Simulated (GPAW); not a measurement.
# Polarising 1T-IrSTe monolayer with a field along the normal

The dipole of the cell at several fields, atoms fixed. What does the strongest field give, and what length does the slope stand for?

Set-up. GPAW 26.7.0, plane waves (400 eV), PAW setups, PBE, 9×9 mesh, a dipole layer in the vacuum; geometry relaxed without an applied field with GPAW. The cell's area is 11.76 Å², and e/ε0 = 180.95 V Å.

What came out, but for one run:

| field (V/Å) | dipole (e Å) |
| --- | --- |
| −0.2 | −0.1161 |
| −0.1 | −0.0836 |
| −0.05 | −0.0673 |
| 0.05 | −0.0348 |
| 0.1 | −0.0185 |
| 0.2 | 0.0142 |
| 0.3 | ? |

Q: What is the dipole at 0.3 V/Å?

A: A line through the 6 points has the slope α = 0.326 e Å per V/Å and the intercept p₀ = −0.0510 e Å (r.m.s. residual 5.3e−05). At 0.3 V/Å it gives p = −0.0510 + 0.326 × 0.3 = 0.0467 e Å; the run gives 0.0469 e Å, so the response stays linear to 0.2 % of the induced part. Dividing by ε0 and the area: α/(ε0 A) = 0.326 × 180.95 / 11.76 = 5.01 Å, against 2.69 Å between the outer nuclei.

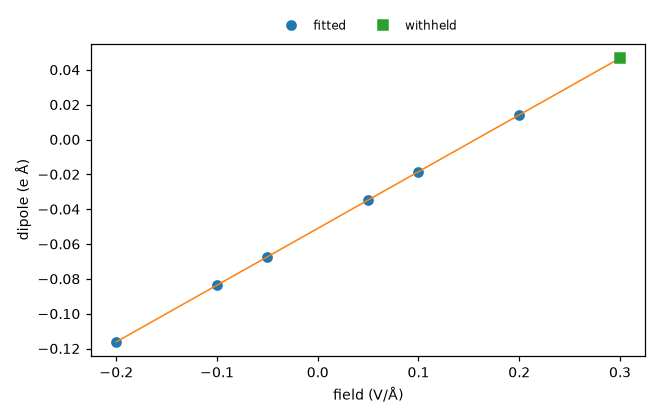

The line and the withheld run.

Caveats: This is the electronic response alone; ions that move would add to it in polar layers. No run was spin-polarised, so magnetic states weren't tested. Spin-orbit coupling is left out, which matters for the heavier atoms here. Layers with unlike faces were relaxed with their cell in a fully periodic cell without the dipole layer, so their atoms felt a small spurious field.

Wall times in the study that this comes from, which may hold more runs than are used here (GPAW, PBE, TeIrS, 3 atoms, k-mesh 9×9), all on 1 thread of AMD EPYC 9B14 (Zen 4), shared host:

| run | cutoff | runs | wall time |
| --- | --- | --- | --- |
| relaxation | 600 eV | 1 | 4.6 min |
| whole script | 400 eV | 8 | 16 to 48 s each |
